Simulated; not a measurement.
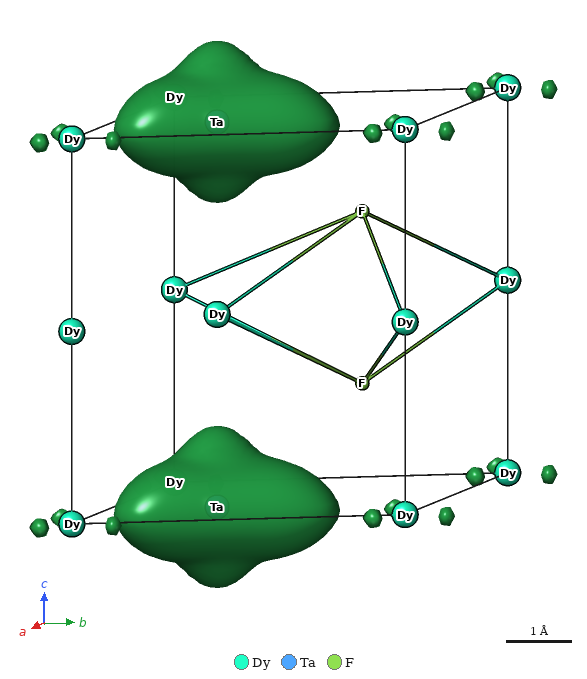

Figure 1: Dy3TaF2. Isosurface of the magnetisation density (up minus down) at +0.08 e/Å³ (green), seen slightly off an axis. Sticks mark near contacts.

Space group P-6m2; a structure generated by program, which may or may not match a known phase; no Hubbard U on the f states and no spin–orbit coupling; spin-polarised.

The calculation used an electronic-structure code, DFT PBE, scalar-relativistic, plane waves, PAW; 4f electrons in the core of a trivalent norm-conserving potential.

Core electrons are replaced by pseudopotentials, and the valence fields are smoothed inside the atomic spheres.

> Where is the spin, and how is it ordered?

The largest spin moments sit on Ta: +1.5 μB in one cell of 6 atoms, with smaller moments on other sites: Dy (±0.34 μB): parallel moments on the main sites in this solution. The cell of the calculation (6 atoms) carries 1.6 μB of net spin moment.

Run time: the PBE cell relaxation behind this (6 atoms in its input) needed 17 min on one thread of Arm Neoverse V2, with a peak memory of 1.3 GiB. The host was shared with other jobs. The program was a development build.
